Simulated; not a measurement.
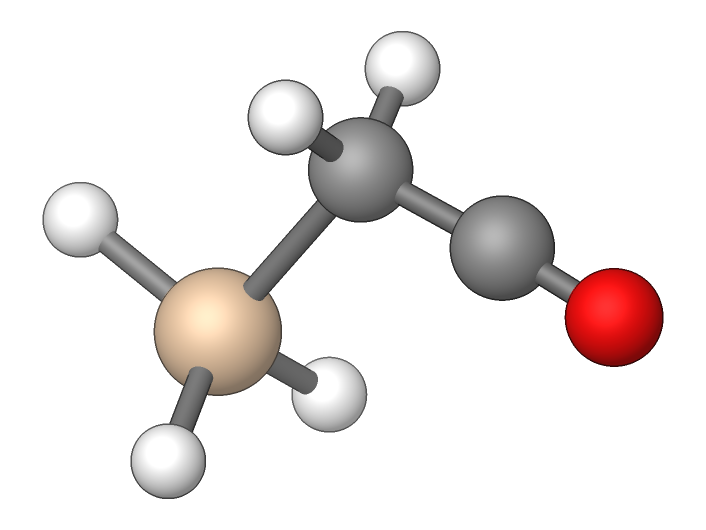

Ball-and-stick drawing of a structure. Colours: oxygen red, carbon grey, silicon light orange, hydrogen white.

The species has charge +1 and is a spin singlet. The geometry was computed by an optimisation with PBE0-D4/def2-TZVP. No frequency run is at hand to confirm it as a minimum.

Describe the molecule.

Formula C₂H₅OSi⁺. This geometry has Cs symmetry. Coordination: 1 C linear; 1 C tetrahedral; 1 Si tetrahedral.

Time and hardware: the PBE0-D4/def2-TZVP run behind this (9 atoms in its input) took 22 s of wall time on 2 threads of Arm Neoverse V1. The host was shared with other jobs. The program was a development build.
